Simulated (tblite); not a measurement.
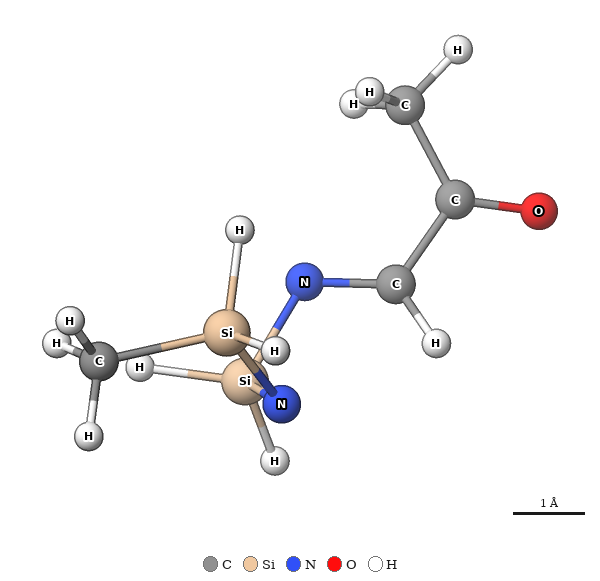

Figure 1. The input geometry (ball-and-stick view, seen at a tilt).

# Geometry relaxation, with input and output: C4H11N2OSi2 (charge −1) (part 1 of 2)

- system: C4H11N2OSi2, charge −1
- method: GFN2-xTB geometry optimisation, gas phase (tblite 0.8.0)

### The input
```
{"job": {"xc": "GFN2-xTB", "basis": "xTB", "kind": "relax"}, "charge": -1, "multiplicity": 1}
C      3.545500     0.401400     0.784900
Si     2.115100     0.525600    -0.402000
N      1.326100    -1.003300    -0.685600
Si     0.434900    -1.589600     0.675100
N     -1.081600    -0.756800     0.719800
C     -1.710400    -0.737000    -0.418400
C     -3.001500     0.024900    -0.532800
C     -3.209600     1.150100     0.445200
O     -3.806000    -0.305900    -1.390800
H      3.202600     0.157000     1.803900
H      4.072500     1.353800     0.838800
H      4.249500    -0.364900     0.474200
H      1.146800     1.567300     0.039700
H      2.657700     0.979500    -1.702500
H      0.123800    -3.019700     0.466100
H      1.146500    -1.424800     1.982900
H     -1.388900    -1.224800    -1.351500
H     -4.129400     1.680500     0.173000
H     -2.376400     1.846400     0.399400
H     -3.322200     0.750900     1.459300
```

The first line tells a small driver script what to run in tblite; the rest is the geometry in Å.

Hardware: 1 CPU thread, shared host.

Run as:
```bash
OMP_NUM_THREADS=1 python <driver script> task.json out
```

### What the program printed
```
step      E/eV     max force
  0    -754.99483    2.696
  1    -755.22317    1.779
  2    -755.26673    0.537
  3    -755.28620    0.481
  4    -755.31538    0.438
  5    -755.33058    0.456
  6    -755.35265    0.335
  7    -755.37406    0.422
  8    -755.39215    0.402
  9    -755.40850    0.315
 10    -755.42341    0.312
 11    -755.43842    0.348
 12    -755.45378    0.327
 13    -755.46869    0.264
 14    -755.48221    0.249
 15    -755.49611    0.334
 16    -755.51293    0.412
 17    -755.52922    0.325
 18    -755.54159    0.227
 19    -755.55194    0.223
 20    -755.55980    0.184
 21    -755.56743    0.211
 22    -755.57849    0.274
 23    -755.59238    0.299
 24    -755.60714    0.269
 25    -755.61976    0.245
 26    -755.62935    0.197
 27    -755.63740    0.209
 28    -755.64455    0.191
 29    -755.65030    0.150
 30    -755.65392    0.157
 31    -755.65638    0.142
 32    -755.65870    0.120
 33    -755.66262    0.115
 34    -755.66464    0.132
 35    -755.66741    0.115
 36    -755.66916    0.117
 37    -755.67062    0.087
 38    -755.67181    0.096
 39    -755.67300    0.092
 40    -755.67402    0.056
 41    -755.67482    0.060
 42    -755.67549    0.056
 43    -755.67622    0.050
 44    -755.67704    0.056
 45    -755.67788    0.069
 46    -755.67864    0.066
 47    -755.67931    0.064
 48    -755.67994    0.071
 49    -755.68061    0.065
 50    -755.68138    0.063
 51    -755.68221    0.065
 52    -755.68299    0.060
 53    -755.68360    0.056
 54    -755.68406    0.057
 55    -755.68447    0.049
 56    -755.68489    0.041
 57    -755.68529    0.036
 58    -755.68529    0.036
 59    -755.68545    0.030
 60    -755.68583    0.037
 61    -755.68598    0.045
 62    -755.68623    0.038
 63    -755.68647    0.034
 64    -755.68667    0.036
 65    -755.68693    0.044
 66    -755.68721    0.049
 67    -755.68745    0.042
 68    -755.68765    0.033
 69    -755.68786    0.036
 70    -755.68812    0.036
 71    -755.68840    0.048
 72    -755.68872    0.053
 73    -755.68909    0.053
 74    -755.68953    0.061
 75    -755.69001    0.067
 76    -755.69047    0.063
 77    -755.69090    0.052
 78    -755.69128    0.050
 79    -755.69163    0.048
 80    -755.69196    0.054
 81    -755.69230    0.059
 82    -755.69270    0.049
 83    -755.69319    0.058
 84    -755.69370    0.057
 85    -755.69415    0.045
 86    -755.69459    0.045
 87    -755.69503    0.057
 88    -755.69542    0.052
 89    -755.69573    0.042
 90    -755.69604    0.048
 91    -755.69642    0.066
 92    -755.69690    0.075
 93    -755.69737    0.055
 94    -755.69768    0.056
 95    -755.69792    0.040
 96    -755.69815    0.041
 97    -755.69864    0.041
 98    -755.69901    0.067
 99    -755.69965    0.091
100    -755.70029    0.085
101    -755.70091    0.047
102    -755.70124    0.039
103    -755.70140    0.039
104    -755.70158    0.037
105    -755.70180    0.035
106    -755.70204    0.034
107    -755.70223    0.032
108    -755.70237    0.030
109    -755.70248    0.030
110    -755.70259    0.025
111    -755.70273    0.021
112    -755.70280    0.020
113    -755.70288    0.021
114    -755.70296    0.022
115    -755.70304    0.021
116    -755.70314    0.022
117    -755.70324    0.022
118    -755.70334    0.018
119    -755.70340    0.016
120    -755.70346    0.015
121    -755.70352    0.020
122    -755.70361    0.023
123    -755.70372    0.030
124    -755.70382    0.030
125    -755.70391    0.020
126    -755.70399    0.031
127    -755.70408    0.037
128    -755.70420    0.033
129    -755.70433    0.028
130    -755.70446    0.024
131    -755.70456    0.020
132    -755.70464    0.024
133    -755.70474    0.026
134    -755.70487    0.027
135    -755.70501    0.028
136    -755.70513    0.023
137    -755.70523    0.023
138    -755.70536    0.029
139    -755.70551    0.030
140    -755.70563    0.028
141    -755.70570    0.015
142    -755.70574    0.012
143    -755.70577    0.012
144    -755.70581    0.016
145    -755.70585    0.015
146    -755.70588    0.012
147    -755.70590    0.009
148    -755.70592    0.011
149    -755.70593    0.011
150    -755.70594    0.008
151    -755.70596    0.009
152    -755.70598    0.011
153    -755.70600    0.010
154    -755.70602    0.011
155    -755.70605    0.017
156    -755.70609    0.023
157    -755.70614    0.022
158    -755.70619    0.014
159    -755.70623    0.018
160    -755.70627    0.018
161    -755.70633    0.026
162    -755.70642    0.032
163    -755.70649    0.024
164    -755.70653    0.014
165    -755.70657    0.015
166    -755.70661    0.021
167    -755.70666    0.025
168    -755.70671    0.019
169    -755.70674    0.016
170    -755.70677    0.012
171    -755.70679    0.014
172    -755.70681    0.011
173    -755.70682    0.009
174    -755.70683    0.009
175    -755.70685    0.010
176    -755.70687    0.013
177    -755.70689    0.014
178    -755.70692    0.013
179    -755.70695    0.013
180    -755.70698    0.017
181    -755.70703    0.019
182    -755.70706    0.012
183    -755.70708    0.010
184    -755.70710    0.011
185    -755.70713    0.015
186    -755.70716    0.016
187    -755.70719    0.011
188    -755.70720    0.007
189    -755.70721    0.006
190    -755.70722    0.007
191    -755.70723    0.009
192    -755.70723    0.008
193    -755.70724    0.006
194    -755.70724    0.005
195    -755.70725    0.005
196    -755.70725    0.007
197    -755.70726    0.008
198    -755.70726    0.006
199    -755.70727    0.005
200    -755.70727    0.004
```

### Trajectory as extended XYZ (Å, eV, eV/Å), 12 frames, from step=0 to step=200
```
20
Properties=species:S:1:pos:R:3:forces:R:3 step=0 energy=-754.99483
C     3.5455    0.4014    0.7849    0.4680   0.2630   0.9670
Si    2.1151    0.5256   -0.4020   -1.7130  -1.6790  -1.2310
N     1.3261   -1.0033   -0.6856    0.2130   1.0820   1.4820
Si    0.4349   -1.5896    0.6751    1.7750  -0.1190  -1.0670
N    -1.0816   -0.7568    0.7198   -1.4910   0.0990  -2.2340
C    -1.7104   -0.7370   -0.4184   -0.0600   0.9090   2.0150
C    -3.0015    0.0249   -0.5328    1.2890  -0.9280  -0.1430
C    -3.2096    1.1501    0.4452   -0.6310   0.1040  -0.0360
O    -3.8060   -0.3059   -1.3908   -0.3630   0.3410   0.0590
H     3.2026    0.1570    1.8039    0.1800   0.0590  -0.4670
H     4.0725    1.3538    0.8388    0.1540  -0.0870   0.1000
H     4.2495   -0.3649    0.4742   -0.0220   0.0430   0.0480
H     1.1468    1.5673    0.0397    0.3140   0.1670   0.0710
H     2.6577    0.9795   -1.7025    0.0500   0.0540  -0.0030
H     0.1238   -3.0197    0.4661    0.0540  -0.0330   0.0730
H     1.1465   -1.4248    1.9829   -0.5730  -0.0940  -0.0440
H    -1.3889   -1.2248   -1.3515   -0.0590  -0.0530   0.4630
H    -4.1294    1.6805    0.1730    0.0900  -0.0380   0.0970
H    -2.3764    1.8464    0.3994    0.0810  -0.1840   0.1290
H    -3.3222    0.7509    1.4593    0.2440   0.0970  -0.2780
20
Properties=species:S:1:pos:R:3:forces:R:3 step=18 energy=-755.54159
C     3.6337    0.5077    0.7626    0.0840   0.0200   0.0830
Si    2.1832    0.5576   -0.4634    0.0170   0.0940  -0.0480
N     1.4327   -0.9366   -0.4063   -0.0380  -0.0210  -0.0910
Si    0.4195   -1.6719    0.7004   -0.1480   0.0230  -0.0540
N    -1.1293   -0.8526    0.5944   -0.0460   0.0760  -0.1420
C    -1.8119   -0.7926   -0.4593   -0.1990  -0.0800   0.0420
C    -3.0257    0.0366   -0.5559    0.0110   0.0650   0.1420
C    -3.2018    1.1378    0.4793    0.0600  -0.0210  -0.0590
O    -3.8765   -0.1795   -1.4082   -0.0250   0.0990   0.0210
H     3.2076    0.2509    1.7239    0.0410   0.0170   0.2230
H     4.1733    1.4395    0.8706    0.0980   0.1750  -0.0190
H     4.3482   -0.2700    0.5238    0.0840  -0.0580  -0.1190
H     1.4490    1.7887   -0.0699   -0.0820   0.0710   0.0020
H     2.6612    0.8732   -1.8357    0.0590  -0.1210   0.0520
H     0.3164   -3.0877    0.2971   -0.0350  -0.0880   0.0360
H     0.5430   -1.6126    2.1775    0.0930  -0.0570   0.0100
H    -1.6295   -1.4148   -1.3557   -0.0530   0.0620   0.1330
H    -4.1168    1.6957    0.2789    0.0170  -0.0670  -0.0010
H    -2.3482    1.8121    0.4354    0.0320  -0.0750  -0.0460
H    -3.2335    0.7292    1.4891    0.0310  -0.1150  -0.1650
20
Properties=species:S:1:pos:R:3:forces:R:3 step=36 energy=-755.66916
C     3.7557    0.6270    0.8072    0.0120  -0.0040   0.0170
Si    2.2459    0.5905   -0.3692    0.0090   0.0080  -0.0160
N     1.3711   -0.8304   -0.2705    0.0220  -0.0120   0.0040
Si    0.2988   -1.6995    0.6706   -0.0480   0.0420  -0.0240
N    -1.2409   -0.8976    0.4992    0.0090  -0.0100  -0.0270
C    -2.0170   -0.9071   -0.4915   -0.0310   0.0110   0.0090
C    -3.1275    0.0500   -0.6029    0.0350   0.0210   0.0580
C    -3.1600    1.1042    0.4834   -0.0140   0.0040   0.0300
O    -3.9719   -0.0198   -1.4862    0.0210   0.0550   0.1010
H     3.4539    0.4026    1.8276    0.0150   0.0300  -0.0150
H     4.2762    1.5835    0.8124   -0.0260  -0.0170  -0.0080
H     4.4705   -0.1352    0.5066    0.0180   0.0120   0.0410
H     1.5658    1.9050   -0.1671    0.0060  -0.0630   0.0350
H     2.8238    0.6644   -1.7369   -0.0010   0.0310  -0.0310
H     0.2779   -3.1049    0.1934   -0.0150   0.0160  -0.0160
H     0.3746   -1.7514    2.1528    0.0010  -0.0060   0.0020
H    -1.9625   -1.6289   -1.3212   -0.0040  -0.0410   0.0060
H    -4.0540    1.7216    0.4139    0.0230  -0.0090  -0.0770
H    -2.2653    1.7200    0.4027   -0.0410  -0.0340  -0.0540
H    -3.1201    0.6168    1.4546    0.0090  -0.0380  -0.0350
20
Properties=species:S:1:pos:R:3:forces:R:3 step=54 energy=-755.68406
C     3.7862    0.6456    0.8172   -0.0140   0.0050   0.0070
Si    2.2722    0.5581   -0.3604    0.0240   0.0130   0.0500
N     1.4293   -0.8869   -0.2997    0.0200   0.0260   0.0130
Si    0.2985   -1.7007    0.6252    0.0070   0.0000  -0.0170
N    -1.2232   -0.8676    0.4621    0.0040   0.0030  -0.0050
C    -2.0526   -0.9272   -0.4820   -0.0060   0.0070   0.0050
C    -3.1521    0.0432   -0.5890    0.0130   0.0080  -0.0020
C    -3.1525    1.1160    0.4759    0.0120  -0.0050  -0.0150
O    -4.0153   -0.0255   -1.4530   -0.0100  -0.0020   0.0340
H     3.4734    0.4802    1.8458    0.0150   0.0000  -0.0110
H     4.2907    1.6103    0.7779   -0.0250  -0.0160  -0.0210
H     4.5245   -0.1168    0.5772   -0.0530   0.0020  -0.0110
H     1.5443    1.8293   -0.0784    0.0060  -0.0150  -0.0120
H     2.8245    0.7154   -1.7327    0.0070   0.0040   0.0080
H     0.2220   -3.0987    0.1387    0.0020  -0.0210  -0.0190
H     0.3683   -1.7590    2.1070    0.0020  -0.0090   0.0170
H    -2.0515   -1.7034   -1.2645   -0.0100   0.0070   0.0020
H    -4.0308    1.7534    0.3903    0.0130  -0.0280  -0.0140
H    -2.2455    1.7070    0.3693    0.0030  -0.0120  -0.0020
H    -3.1155    0.6382    1.4517   -0.0090   0.0330  -0.0080
```

Run time: the GFN2-xTB geometry optimisation behind this (20 atoms in its input) took 1.9 s on one thread of Arm Neoverse V1. The machine was shared with other jobs, which can slow a run.
